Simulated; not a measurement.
**AgC (built on the sites of a database entry of TlC): following an unstable mode**

Wanted: the energy along a soft mode of AgC (built on the sites of a database entry of TlC) and the structure at the end.

Method: DFT LDA, scalar-relativistic, plane waves, PAW.

The structure was built from a prototype and need not be the compound's stable phase.

## (1) The structure

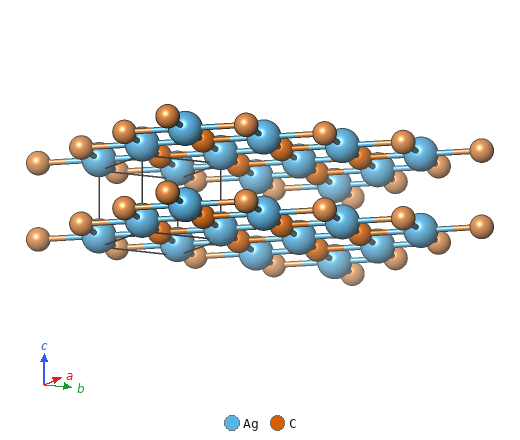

The starting structure, seen from a free direction (silver blue, carbon orange). 2×3×2 cells are drawn. Some periodic images of atoms are drawn too.

## (2) Phonons on a q mesh

The cell comes from relaxations at this level that are not shown. Stability and thermal properties need the whole zone. Linear response on a 4×4×4 q mesh gives force constants as far as a supercell of that size would.

File input.yaml:

```yaml
crystal:
  lattice:
    - [3.0451901394, 0.0, 0.0]
    - [0.0, 3.0451901394, 0.0]
    - [0.0, 0.0, 2.6454642229]
  atoms:
    - { symbol: Ag, position: [0.0, 0.0, 0.145] }
    - { symbol: C, position: [0.5, 0.5, 0.145] }
kpoints:
  mp_grid: { grid: [12, 12, 16] }
hamiltonian:
  xc: lda
scf:
  occupations: { method: methfessel_paxton, width: 0.15 }
output:
  eigenvalues: true
phonons:
  method: dfpt
  qmesh: [4, 4, 4]
  temperatures: { t_max: 1000, t_step: 50 }
  qpath:
    path:
      - [[0.0, 0.0, 0.0], [0.0, 0.5, 0.0], [0.5, 0.5, 0.0], [0.0, 0.0, 0.0], [0.0, 0.0, 0.5], [0.0, 0.5, 0.5], [0.5, 0.5, 0.5], [0.0, 0.0, 0.5]]
      - [[0.0, 0.5, 0.0], [0.0, 0.5, 0.5]]
      - [[0.5, 0.5, 0.0], [0.5, 0.5, 0.5]]
    npoints: 10
```

Started as:

```
$ dft run input.yaml --threads 4 --pin off --max-ram 7168MiB --backend cpu --events-out ev --progress --plain --runs-dir out
```

Numbers of over 12 decimals in the logs are rounded to 6 here.

What it wrote:

```text
Warning: crystal.symmetry: narrowed to the stabiliser of the run's FFT grids — unitary ops 16 → 8. A phonons.method: dfpt run fills in the rows of the dynamical matrix that it does not solve by its symmetry operations, which is exact only for operations that map its FFT grids onto themselves: filled in by any other, the frequencies could depend on the order in which like atoms are typed, or, by more than the grids' own error, on where the crystal sits among the grids' points. Excluded: 8 operations. The run can therefore solve more perturbations, solve them on more k-points, or both, and cost more. [rest of the remark cut]
Engine: dft, aarch64-unknown-linux-gnu
Pseudopotentials: kind: paw
Pseudopotential: Ag, paw, valence charge 19, recommended cutoff 420 eV (normal), Ag.paw
Pseudopotential: C, paw, valence charge 4, recommended cutoff 420 eV (normal), C.paw
Functional definition: SPW92
  exchange = slater_x
  correlation = pw_c
Crystal: 2 atoms, lattice volume = 24.532 Å³
Basis set: ecut = 420 eV, 473 PW (Γ), exchange–correlation on 48×48×36 points (8 copies of the dense FFT grid, shifted against one another)
Bands: 16, of which v1, the nominal top of the filled ones, is band 12 counted from 1 (11 counted from 0)
Symmetry: 16 space group operations
k-points: 252 of 2304 (irreducible under 8 space group operations, time reversal used)
Non-local potential: Ag, projectors of the file, l = 0: 3, l = 1: 2, l = 2: 2, l = 3: 1
Non-local potential: C, projectors of the file, l = 0: 2, l = 1: 2, l = 2: 1
PAW form: soft (Blöchl's): semilocal exchange-correlation on the pseudo side does not see the compensation charge
PAW frozen core: Ag, regenerated for the run's functional, and the local potential with it (the file was generated under x = pbe(κ = 0.804, μ = 0.219515), c = pbe(β = 0.066725))
PAW frozen core: C, regenerated for the run's functional, and the local potential with it (the file was generated under x = pbe(κ = 0.804, μ = 0.219515), c = pbe(β = 0.066725))
PAW one-centre angular grid: Ag, 590 points (default); XC on 64 Gauss nodes
PAW one-centre angular grid: C, 110 points (default); XC on 64 Gauss nodes
Initial density: superposition of atomic densities (neutral atoms: chi_scale 0, normalization atom), corrected by the library's trained network
Initial wavefunctions: pseudopotential atomic-orbital guess
Functional: x = slater, c = lda
SCF iter   1: F=—  HF=-7696.593899 eV  |F-HF|=—  |Δ(HF+E_count)|=         —  Δρ=1.38e-2  dr2=4.31e-2  ethr=1.77e-3  ⟨swp⟩=4.4  Hψ=17379  notcnv=0
preconditioner: auto → none  [metal: Δε(μ)=0.002 eV  Ē_g=12.588 eV  σ=0.150 eV  W_gap=0.01  n_scr=6 (ndim 8)  ℏωp=29.0 eV  f_vac=0.000  D(μ)=1.38/eV (n_scr^D=18)  sad-step TF]
SCF iter   2: F=—  HF=-7696.587863 eV  |F-HF|=—  |Δ(HF+E_count)|=   6.04e-3  S|Δr|=    0.00e0  Δρ=7.02e-3  dr2=1.26e-2  ethr=1.87e-4  ⟨swp⟩=1.0  Hψ=6048  notcnv=0
SCF iter   3: F=—  HF=-7696.585223 eV  |F-HF|=—  |Δ(HF+E_count)|=   2.64e-3  S|Δr|=    0.00e0  Δρ=1.02e-3  dr2=2.89e-4  ethr=5.46e-5  ⟨swp⟩=1.4  Hψ=4540  notcnv=0
SCF iter   4: F=—  HF=-7696.585164 eV  |F-HF|=—  |Δ(HF+E_count)|=   5.92e-5  S|Δr|=    0.00e0  Δρ=1.58e-4  dr2=2.76e-6  ethr=1.26e-6  ⟨swp⟩=2.4  Hψ=5383  notcnv=0
SCF iter   5: F=—  HF=-7696.585170 eV  |F-HF|=—  |Δ(HF+E_count)|=   5.66e-6  S|Δr|=    0.00e0  Δρ=1.83e-5  dr2=5.68e-8  ethr=1.20e-8  ⟨swp⟩=2.0  Hψ=6305  notcnv=0
SCF iter   6: F=—  HF=-7696.585166 eV  |F-HF|=—  |Δ(HF+E_count)|=   3.94e-6  S|Δr|=    0.00e0  Δρ=2.03e-6  dr2=7.14e-10  ethr=2.47e-10  ⟨swp⟩=2.6  Hψ=6599  notcnv=0
SCF iter   7: F=-7696.585166 eV  HF=-7696.585166 eV  |F-HF|=0.00e0  |Δ(HF+E_count)|=  2.31e-10  S|Δr|=    0.00e0  Δρ=1.64e-7  dr2=5.46e-12  ethr=1.00e-12  ⟨swp⟩=4.7  Hψ=18945  notcnv=0
SCF 1 converged in 7 iterations: F = -7696.585166 eV  dr2 = 5.46e-12
  greatest PAW one-centre occupation: 1.003 electrons in one spin orbital (limit 2), on the Ag atom at site 0 (counted from 0), in its partial waves of l = 0
phonons: the bands overlap, so this run is a metal and interpolates without the dipole-dipole term. If the crystal is really an insulator or semiconductor, its LO-TO splitting is missing
NSCF: frozen V_eff on 252 k-points
NSCF: frozen V_eff on 441 k-points
DFPT response loops at q = (0, 0, 0) (fractional): preconditioner auto → Kerker (q_TF=auto, 2.699 Å⁻¹) (partly filled bands, converged f_vac=0.000); β = 1.00, the filter's whole step (`scf.mixing.beta` (0.50) is not read by the response loops under this deck's `scf.mixing.preconditioner`; to damp them name `kerker` or `kerker_dos`, under which they read `scf.mixing.beta`, and type it under 1.00, their step now; both keys bind the ground state too); Broyden in place of MSR1
NSCF: frozen V_eff on 1568 k-points
DFPT response loops at q = (0, 0, 0.25) (fractional): mixed as the last ones told, above
NSCF: frozen V_eff on 882 k-points
DFPT response loops at q = (0, 0, -0.5) (fractional): mixed as the last ones told, above
NSCF: frozen V_eff on 1512 k-points
DFPT response loops at q = (0, 0.25, 0) (fractional): mixed as the last ones told, above
NSCF: frozen V_eff on 2688 k-points
DFPT response loops at q = (0, 0.25, 0.25) (fractional): mixed as the last ones told, above
NSCF: frozen V_eff on 1512 k-points
DFPT response loops at q = (0, 0.25, -0.5) (fractional): mixed as the last ones told, above
NSCF: frozen V_eff on 882 k-points
DFPT response loops at q = (0, -0.5, 0) (fractional): mixed as the last ones told, above
NSCF: frozen V_eff on 1568 k-points
DFPT response loops at q = (0, -0.5, 0.25) (fractional): mixed as the last ones told, above
NSCF: frozen V_eff on 882 k-points
DFPT response loops at q = (0, -0.5, -0.5) (fractional): mixed as the last ones told, above
NSCF: frozen V_eff on 2592 k-points
DFPT response loops at q = (0.25, 0.25, 0) (fractional): mixed as the last ones told, above
NSCF: frozen V_eff on 4608 k-points
DFPT response loops at q = (0.25, 0.25, 0.25) (fractional): mixed as the last ones told, above
NSCF: frozen V_eff on 2592 k-points
DFPT response loops at q = (0.25, 0.25, -0.5) (fractional): mixed as the last ones told, above
NSCF: frozen V_eff on 1512 k-points
DFPT response loops at q = (0.25, -0.5, 0) (fractional): mixed as the last ones told, above
NSCF: frozen V_eff on 2688 k-points
DFPT response loops at q = (0.25, -0.5, 0.25) (fractional): mixed as the last ones told, above
NSCF: frozen V_eff on 1512 k-points
DFPT response loops at q = (0.25, -0.5, -0.5) (fractional): mixed as the last ones told, above
NSCF: frozen V_eff on 882 k-points
DFPT response loops at q = (-0.5, -0.5, 0) (fractional): mixed as the last ones told, above
NSCF: frozen V_eff on 1568 k-points
DFPT response loops at q = (-0.5, -0.5, 0.25) (fractional): mixed as the last ones told, above
NSCF: frozen V_eff on 882 k-points
DFPT response loops at q = (-0.5, -0.5, -0.5) (fractional): mixed as the last ones told, above
SCF converged after 7 iterations
Stability not checked: this state was not tested for a lower state beside it, because cold or Methfessel-Paxton smearing, or corrected tetrahedra, fill the levels in a way that the test cannot read (fill_not_monotonic; see scf.lower_state_search)
Free energy (F): -7696.585166 eV
Harris-Foulkes:  -7696.585166 eV  (|F-HF|=0.00e0)
Internal energy: -7696.584633 eV  (E = F + TS)
E sigma→0 (E₀):  -7696.585032 eV
Entropy (-TS):   -0.000533 eV (-0.266 meV/atom)
Fermi energy:    14.635890 eV
--- Per-component energies (eV) ---
  E_band       = -269.863557
  E_kinetic    = 608.251406
  E_local      = -2580.860005  (includes V_loc(G=0)·N_el)
  E_nonlocal   = 112.954393
  E_hartree    = 1148.522261
  E_xc         = -230.251310
  E_vxc        = -292.417181  (∫ρ·V_xc dr)
  E_paw        = -3858.192186  (= ΣΔE_a)
  E_vpaw       = -414.837077  (= ΣTr[D̂ρ^β])
  E_aug_tail   = 0.000267  (compensation charges beyond the density's cutoff)
  E_ewald      = -2897.797099
  E_core_change = 0.787640  (= ΣΔE_core)
  E_smearing   = -0.000533  (= −TS)
  E_closure    = 0.000000  (closes the sum)
  Σ components = -7696.585166   (vs F -7696.585166, Δ=0.00e0)
--- Band table (eV; the first three rows and the last of 252) ---
  k-point 0: bands = [... 8 lower, 10.5687, 10.5687, 13.8408, 13.8408, 16.8190, 19.5651, 27.6388, 29.6263]
  k-point 1: bands = [... 8 lower, 10.5036, 10.5036, 13.8890, 13.8890, 16.5606, 19.6036, 27.6537, 29.7800]
  k-point 2: bands = [... 8 lower, 10.3267, 10.3267, 14.0214, 14.0214, 15.8831, 19.7107, 27.6986, 29.9886]
  k-point 251: bands = [... 8 lower, 11.2083, 12.2118, 12.2118, 12.4451, 14.0619, 20.5296, 24.2176, 25.1367]
--- Phonons (Γ-DFPT): 4 representative perturbations + reference (Σ response iterations 14) ---
  ASR residual: 8.049e-5 → 0.000e0 eV/Å²; symmetrization residual: 1.171e-7 eV/Å²
  The last average, over the group as it would stand without the narrowing to the FFT grids, took up to 6.163e-32 eV/Å² of the zone centre's force constants
  ASR residual per site (eV/Å²): 7.25e-5 8.05e-5
  Γ frequencies (cm⁻¹): 0.00 0.00 0.00 158.10 382.08 382.08
--- Phonons (arbitrary-q DFPT): 18 irreducible q on the 4×4×4 mesh ---
  q = [0.0000, 0.0000, 0.0000] (star 1, of the zone-centre solve; hermiticity 4.04e-8, symmetrization 2.40e-13, taken by the last average 1.53e-16): -0.00 0.00 0.00 158.10 382.08 382.08
  q = [0.0000, 0.0000, 0.2500] (star 2, 4 solved perturbations in 2464 linear systems a pass and spin channel, the states on 784 of 2304 k-point pairs; hermiticity 2.14e-7, symmetrization 1.55e-13, taken by the last average 8.53e-8): -274.89 40.62 40.62 152.52 362.84 362.84
  q = [0.0000, 0.0000, -0.5000] (star 1, 4 solved perturbations in 1386 linear systems a pass and spin channel, the states on 441 of 2304 k-point pairs; hermiticity 7.30e-9, symmetrization 6.41e-13, taken by the last average 4.80e-17): -535.30 59.15 59.15 217.14 283.48 283.48
  q = [0.0000, 0.2500, 0.0000] (star 4, 6 solved perturbations on 756 of 2304 k-point pairs; hermiticity 2.93e-7, symmetrization 2.92e-14, taken by the last average 2.28e-7): 35.68 93.98 104.38 131.39 423.44 451.75
  q = [0.0000, 0.2500, 0.2500] (star 8, 6 solved perturbations on 1344 of 2304 k-point pairs; hermiticity 1.51e-7, symmetrization 2.32e-14, taken by the last average 5.46e-8): -293.38 102.26 118.45 161.43 432.24 432.65
  q = [0.0000, 0.2500, -0.5000] (star 4, 6 solved perturbations on 756 of 2304 k-point pairs; hermiticity 1.16e-7, symmetrization 1.50e-14, taken by the last average 5.83e-8): -594.71 108.19 118.67 218.36 421.13 431.19
  q = [0.0000, -0.5000, 0.0000] (star 2, 6 solved perturbations on 441 of 2304 k-point pairs; hermiticity 1.72e-7, symmetrization 3.84e-12, taken by the last average 1.18e-7): 23.55 62.41 155.78 178.42 437.82 520.22
  q = [0.0000, -0.5000, 0.2500] (star 4, 6 solved perturbations on 784 of 2304 k-point pairs; hermiticity 2.65e-7, symmetrization 4.45e-14, taken by the last average 9.61e-8): -313.11 156.11 163.58 178.43 459.95 516.01
  q = [0.0000, -0.5000, -0.5000] (star 2, 6 solved perturbations on 441 of 2304 k-point pairs; hermiticity 1.69e-7, symmetrization 1.57e-14, taken by the last average 8.60e-8): -630.62 156.78 173.17 219.96 459.98 486.64
  q = [0.2500, 0.2500, 0.0000] (star 4, 4 solved perturbations in 3996 linear systems a pass and spin channel, the states on 1296 of 2304 k-point pairs; hermiticity 1.62e-7, symmetrization 9.42e-13, taken by the last average 7.79e-8): 10.71 57.91 110.83 165.42 422.45 478.16
  q = [0.2500, 0.2500, 0.2500] (star 8, 4 solved perturbations in 7104 linear systems a pass and spin channel, the states on 2304 of 2304 k-point pairs; hermiticity 1.29e-7, symmetrization 2.29e-13, taken by the last average 2.94e-8): -296.92 35.19 149.26 162.60 407.76 489.17
  q = [0.2500, 0.2500, -0.5000] (star 4, 4 solved perturbations in 3996 linear systems a pass and spin channel, the states on 1296 of 2304 k-point pairs; hermiticity 5.78e-8, symmetrization 6.04e-13, taken by the last average 1.86e-8): -619.00 43.60 144.65 213.46 384.28 490.57
  q = [0.2500, -0.5000, 0.0000] (star 4, 6 solved perturbations on 756 of 2304 k-point pairs; hermiticity 2.24e-7, symmetrization 2.17e-14, taken by the last average 1.17e-7): 76.70 98.50 103.35 114.55 452.35 475.42
  q = [0.2500, -0.5000, 0.2500] (star 8, 6 solved perturbations on 1344 of 2304 k-point pairs; hermiticity 2.44e-7, symmetrization 2.10e-14, taken by the last average 7.72e-8): -301.42 114.78 116.93 153.69 469.37 472.73
  q = [0.2500, -0.5000, -0.5000] (star 4, 6 solved perturbations on 756 of 2304 k-point pairs; hermiticity 2.13e-7, symmetrization 1.32e-14, taken by the last average 7.23e-8): -597.56 109.23 115.56 210.78 462.59 466.53
  q = [-0.5000, -0.5000, 0.0000] (star 1, 4 solved perturbations in 1386 linear systems a pass and spin channel, the states on 441 of 2304 k-point pairs; hermiticity 2.78e-8, symmetrization 5.88e-13, taken by the last average 1.56e-16): -91.57 -91.57 80.19 120.23 450.27 450.27
  q = [-0.5000, -0.5000, 0.2500] (star 2, 4 solved perturbations in 2464 linear systems a pass and spin channel, the states on 784 of 2304 k-point pairs; hermiticity 1.51e-7, symmetrization 3.59e-13, taken by the last average 7.10e-9): -299.37 -73.87 -73.87 146.93 438.59 438.59
  q = [-0.5000, -0.5000, -0.5000] (star 1, 4 solved perturbations in 1386 linear systems a pass and spin channel, the states on 441 of 2304 k-point pairs; hermiticity 8.79e-8, symmetrization 3.05e-13, taken by the last average 1.08e-16): -560.51 -112.22 -112.22 203.43 395.44 395.44
  sum rule: each row above includes the acoustic sum rule's correction from the zone centre's row sums; it moved no ω² by more than (1.35 cm⁻¹)²
  mesh force constants: q→R imaginary residual 0.00e0; ASR residual 8.049e-5 → 0.000e0 eV/Å²; symmetrization residual 3.553e-15 eV/Å²
  interpolated dispersion: 93 rows × 6 modes
  density of states and harmonic sums: on the 20×20×24 q-mesh, interpolated from the force constants of a 4×4×4 supercell (no non-analytic term)
  largest difference from the sums on the solved wave vectors: F 5.03e-3 eV, S 5.52e-6 and C_V 4.59e-6 eV/K
  zero-point energy: 0.078163 eV/cell   skipped modes (ω ≤ 0): 829, of them read as no rigid motion or as one in doubt: 826 (9.156e-1 modes/cell left out, lowest -630.62 cm⁻¹)   left out of the sums: 1.53e-1 of the cell's modes: C_V's classical limit lies that fraction below 3 k_B per atom; for a crystal, a wire or a layer, F and S can be off by more, and a phonons.interpolated_qmesh denser along its periods is the remedy for the sampling
```

Run time: 9.3 min. Hardware: 4 threads of Arm Neoverse V2, shared host; peak memory 2.2 GiB.

In the SCF lines HF is the Harris–Foulkes energy and dr2 the Hartree energy of the density residual, in eV; the loop may stop once dr2 is under the threshold and the program's other checks hold. Hψ counts applications of the Hamiltonian.

This step gave:

| Quantity | Value |
| --- | --- |
| volume per atom | 12.27 Å³ |
| gap on the k-mesh | 0 eV |
| sum-rule residual before enforcement | 8.05e-5 eV/Å² |
| lowest frequency on the path | -630.6 cm⁻¹ |
| point group | 4/mmm |
| highest frequency on the path or at a solved wavevector | 521.4 cm⁻¹ |
| highest optical mode at the zone centre (no LO-TO term) | 382.1 cm⁻¹ |
| lowest optical zone-centre mode | 158.1 cm⁻¹ |
| lowest mode on the q mesh (acoustic modes at Γ apart) | -630.6 cm⁻¹ |

Frequencies (cm⁻¹) solved at each irreducible wavevector; negative means imaginary. Frequencies by wavevector, by row:

```
q in reciprocal lattice units  star  mode 1  mode 2  mode 3  mode 4  mode 5  mode 6
                        0 0 0     1       0       0       0   158.1   382.1   382.1
                     0 0 0.25     2  -274.9    40.6    40.6   152.5   362.8   362.8
                     0 0 -0.5     1  -535.3    59.1    59.1   217.1   283.5   283.5
                     0 0.25 0     4    35.7      94   104.4   131.4   423.4   451.8
                  0 0.25 0.25     8  -293.4   102.3   118.5   161.4   432.2   432.6
                  0 0.25 -0.5     4  -594.7   108.2   118.7   218.4   421.1   431.2
                     0 -0.5 0     2    23.6    62.4   155.8   178.4   437.8   520.2
                  0 -0.5 0.25     4  -313.1   156.1   163.6   178.4   459.9     516
                  0 -0.5 -0.5     2  -630.6   156.8   173.2     220     460   486.6
                  0.25 0.25 0     4    10.7    57.9   110.8   165.4   422.4   478.2
               0.25 0.25 0.25     8  -296.9    35.2   149.3   162.6   407.8   489.2
               0.25 0.25 -0.5     4    -619    43.6   144.7   213.5   384.3   490.6
                  0.25 -0.5 0     4    76.7    98.5   103.3   114.5   452.4   475.4
               0.25 -0.5 0.25     8  -301.4   114.8   116.9   153.7   469.4   472.7
               0.25 -0.5 -0.5     4  -597.6   109.2   115.6   210.8   462.6   466.5
                  -0.5 -0.5 0     1   -91.6   -91.6    80.2   120.2   450.3   450.3
               -0.5 -0.5 0.25     2  -299.4   -73.9   -73.9   146.9   438.6   438.6
               -0.5 -0.5 -0.5     1  -560.5  -112.2  -112.2   203.4   395.4   395.4
```

Interpolated from a 4×4×4 q mesh. The phonon branches at the labelled points (cm⁻¹):

```
    point  branch 1  branch 2  branch 3  branch 4  branch 5  branch 6
        Γ         0         0         0       158       382       382
        X        24        62       156       178       438       520
        M       -92       -92        80       120       450       450
        Γ         0         0         0       158       382       382
        Z      -535        59        59       217       284       284
        R      -631       157       173       220       460       487
        A      -560      -112      -112       203       395       395
        Z      -535        59        59       217       284       284
jump to X        24        62       156       178       438       520
        R      -631       157       173       220       460       487
jump to M       -92       -92        80       120       450       450
        A      -560      -112      -112       203       395       395
```

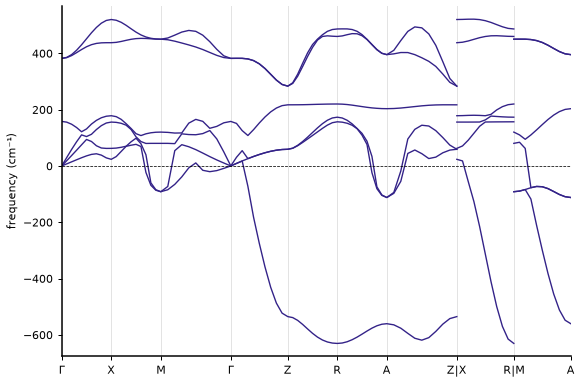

Phonon branches along the path.

Symmetry leaves 18 wavevectors to solve. The lowest mode among them, the acoustic zeros apart, lies at q = (0, -0.5, -0.5) and is imaginary, 630.6i cm⁻¹, so the energy falls along it.

[end of part 1 of 3]

[Logs are printed without paths, hosts, clocks, repeated set-up lines and the standing remarks that a program may print on its own settings, such as how far it seeks lower states.]

[Hosts, paths, dates, database ids (printed as entryN), source tags and the programs' standing remarks are cut or masked in the printed files.]
